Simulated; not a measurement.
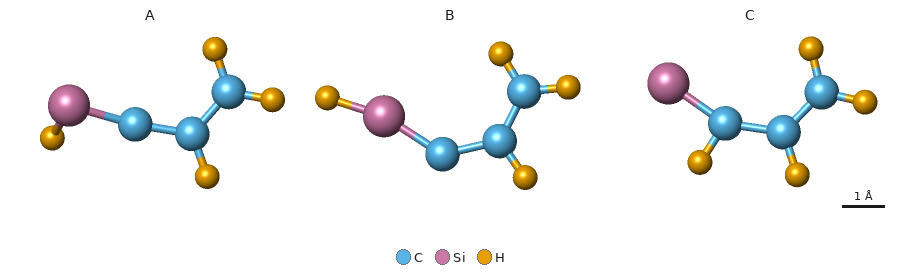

3 geometries from one relaxation of C₃H₄Si, in shuffled order. Style: ball-and-stick. Shown face on.

Theory: RKS PBE0-D4/def2-TZVP. (force threshold 0.005 eV/Å; at most 200 steps)

Question: Order the frames from highest to lowest energy.

Answer: B, A, C. They are steps 0, 20, 37, at +50.9 kcal/mol, +30.3 kcal/mol relative to the last. An H atom moves most after the best rigid fit: 2.37 Å. Largest moves by element: H 2.37 Å, Si 0.89 Å, C 0.86 Å. Among the contacts that change: C–H 3.130 → 1.123 Å, H–Si 1.454 → 2.067 Å, C–C 1.425 → 1.437 Å, C–H 1.077 → 1.083 Å. New bonds form: C–H (3.13 → 1.12 Å). Bonds break: H–Si (1.45 → 2.07 Å). Bond angles that change, for instance: C–C–Si 134.5° → 153.8°, C–C–H 112.7° → 116.9°, C–C–C 129.1° → 125.3°. Over 34 accepted moves (37 points after the start) the energy falls by 50.9 kcal/mol. The largest force component goes from 2.8 to 0.0016 eV/Å. The line search rejected the trial steps at points 10, 17, 36 of the run.

Cost: the PBE0-D4/def2-TZVP relaxation behind this (8 atoms in its input) took 84 s (wall time) on 2 threads of AMD EPYC 7B13. Launch command: `dft run in.yaml --threads 2 --pin off --events-out ev --progress --plain --max-ram 4352MiB`. The host was shared, so the time is rough. The program was a development build.
